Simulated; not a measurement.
# The crystal structure of ZnGaAsSe

ZnGaAsSe (space group Pmm2, No. 25); a = 3.997 Å, b = 4.033 Å and c = 11.253 Å. This is the relaxed structure, by PBEsol.

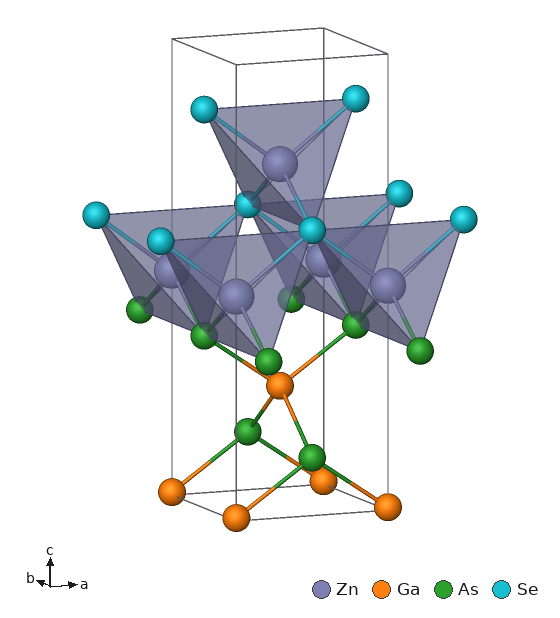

The Zn atoms sit inside the shaded polyhedra. The frame is the conventional cell. Atoms beyond the cell are drawn where they complete the neighbours of those inside.

Of the 2 Zn atoms in the cell, 1 has two As and two Se neighbours, 2.39–2.50 Å away, at the corners of a tetrahedron. The other 1 has four Se neighbours, 2.41–2.49 Å away, at the corners of a tetrahedron. Of the 2 Ga atoms in the cell, 1 has two As and two Se neighbours, 2.41–2.51 Å away, at the corners of a tetrahedron. The other 1 has four As neighbours, 2.42–2.49 Å away, at the corners of a tetrahedron. The bonds link all atoms into one three-dimensional net.

The conventional cell holds 2 formula units in 181.4 Å³, which makes a density of 5.29 g/cm³. This arrangement was built for the calculation; it isn't taken from a measured crystal.

Cost of the run (cell relaxation, PBEsol, ZnGaAsSe, 8 atoms, k-mesh 8×8×4, cutoff 420 eV): 2 min of wall time on 4 threads of Arm Neoverse V1, shared host.
